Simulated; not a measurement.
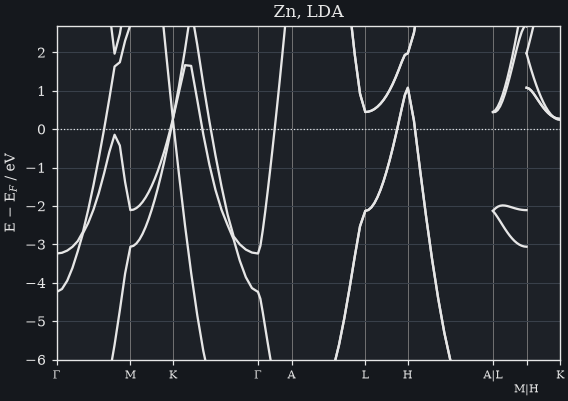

Band structure. Energies are counted from the Fermi level.

> Which Bravais lattice do the labels of the path belong to?

A hexagonal (primitive) lattice: the path Γ–M–K–Γ–A–L–H–A|L–M|H–K runs through the special points of its Brillouin zone.

System: Zn, space group P6_3/mmc (No. 194), 2 atoms in the cell, hcp type.

```cif
data_structure
_symmetry_space_group_name_H-M 'P6_3/mmc'
_symmetry_Int_Tables_number 194
_cell_length_a 2.5523
_cell_length_b 2.5523
_cell_length_c 4.8454
_cell_angle_alpha 90.000
_cell_angle_beta 90.000
_cell_angle_gamma 120.000
_cell_volume 27.34
loop_
_atom_site_label
_atom_site_type_symbol
_atom_site_symmetry_multiplicity
_atom_site_Wyckoff_symbol
_atom_site_fract_x
_atom_site_fract_y
_atom_site_fract_z
_atom_site_occupancy
Zn1 Zn 2 d 0.33333 0.66667 0.75000 1
```

Computed with an electronic-structure code: DFT LDA, scalar-relativistic, plane waves, PAW, no spin polarisation, 18×18×10 k mesh.

> Metal, semiconductor or insulator?

A metal: 3 bands cross the Fermi level along this path.

> On which lines of the path do bands cross the Fermi level?

Bands cross the Fermi level on Γ–M, M–K, K–Γ, Γ–A, L–H and H–A, and not on A–L, L–M and H–K.

The LDA single point behind this (2 atoms in its input) took 6.7 s of wall time on 4 threads (processor not recorded). The program was a development build.
